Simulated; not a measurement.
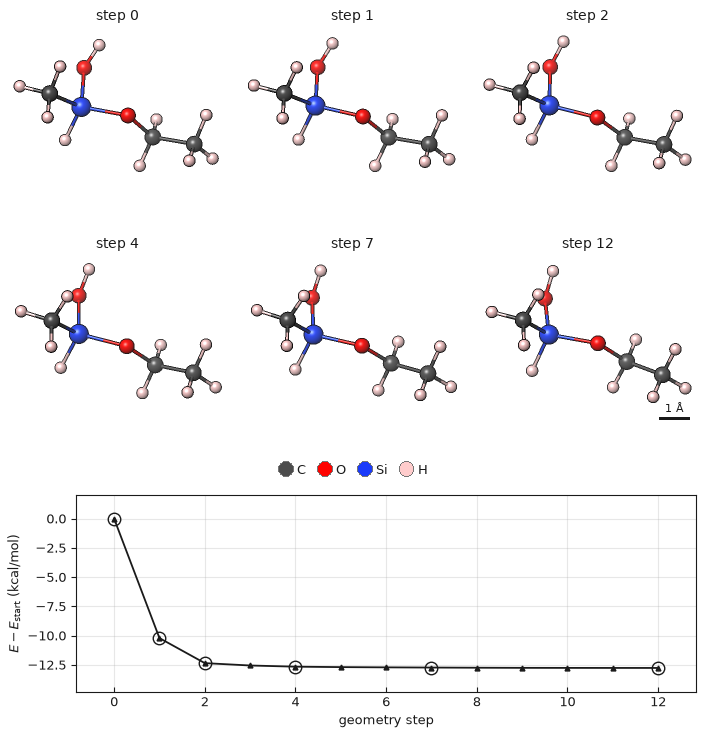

Frames of a relaxation of C$_{3}$H$_{10}$O$_{2}$Si, marked on the history of the run. Style: ball-and-stick. Shown from a free direction.

The run was meant to prepare an end point of a later path (hydrogen shift) calculation, from a guessed geometry; whether the relaxed structure still is that end point isn't judged here.

Level of theory: RKS PBE-D4/6-31G.

Input file:
```yaml
crystal:
  periodic: [false, false, false]
  atoms:
    - { symbol: C, position_ang: [0.6309, -2.6164, -0.5668] }
    - { symbol: C, position_ang: [0.8889, -1.2468, 0.0891] }
    - { symbol: O, position_ang: [-0.1799, -0.326, -0.2503] }
    - { symbol: Si, position_ang: [0.0093, 1.2267, 0.3775] }
    - { symbol: C, position_ang: [-1.1363, 2.3919, -0.5707] }
    - { symbol: O, position_ang: [-0.4769, 1.1448, 1.9847] }
    - { symbol: H, position_ang: [-0.3567, -2.9562, -0.2337] }
    - { symbol: H, position_ang: [0.5505, -2.4321, -1.6712] }
    - { symbol: H, position_ang: [1.3613, -3.2935, -0.3139] }
    - { symbol: H, position_ang: [1.861, -0.8718, -0.2511] }
    - { symbol: H, position_ang: [0.9389, -1.3909, 1.1968] }
    - { symbol: H, position_ang: [1.3602, 1.6772, 0.3156] }
    - { symbol: H, position_ang: [-2.2377, 2.1221, -0.5274] }
    - { symbol: H, position_ang: [-0.8713, 2.4603, -1.5888] }
    - { symbol: H, position_ang: [-1.0666, 3.3936, -0.134] }
    - { symbol: H, position_ang: [-1.2986, 0.6944, 2.1884] }
basis:
  gaussian: { orbitals: "6-31G" }
hamiltonian:
  xc: pbe
  dispersion: d4
relax:
  f_tol: 0.02
  max_steps: 50
output:
  orbitals: {}
```

Launched with:
```bash
dft run input.yaml --threads 1 --pin off --max-ram 2048MiB --backend cpu --events-out ev --progress --plain --runs-dir out
```

> What happens along the run?

Over 12 geometry steps the energy falls by 12.8 kcal/mol. Largest force component: 3 eV/Å at the start, 0.0065 eV/Å at the end. H16 moves most after the best rigid fit: 0.65 Å. Largest moves by element: H 0.65 Å, O 0.41 Å, C 0.19 Å, Si 0.09 Å. Among the contacts that change: Si4–H12 1.425 → 1.513 Å, C1–H9 1.028 → 1.104 Å, Si4–O6 1.681 → 1.746 Å, O3–Si4 1.685 → 1.745 Å. Bond angles that change, for instance: O6–Si4–H12 109.3° → 101.5°, C2–O3–Si4 114.5° → 121.7°, O3–Si4–O6 106.2° → 112.9°. From step 0 to 1: H16 moves most (0.14 Å), energy −10.2 kcal/mol. From step 1 to 2: H16 moves most (0.17 Å), energy −2.14 kcal/mol. From step 2 to 4: H16 moves most (0.15 Å), energy −0.30 kcal/mol. From step 4 to 7: H atoms move most (0.15 Å), energy −0.07 kcal/mol. From step 7 to 12: H atoms move most (0.12 Å), energy −0.03 kcal/mol.

```tsv
step	E − E(0), kcal/mol	largest force component, eV/Å
0	0.00	3.0072
1	-10.21	1.0678
2	-12.35	0.1715
3	-12.55	0.1117
4	-12.65	0.0930
5	-12.69	0.0614
6	-12.71	0.0324
7	-12.73	0.0429
8	-12.74	0.0422
9	-12.76	0.0448
10	-12.76	0.0376
11	-12.76	0.0222
12	-12.76	0.0065
```

The PBE-D4/6-31G relaxation behind this (16 atoms in its input) took 40 s of wall time on one thread of Intel Xeon 6975P-C (Granite Rapids), with a peak memory of 0.16 GiB. The host was shared with other jobs. The program was a development build.
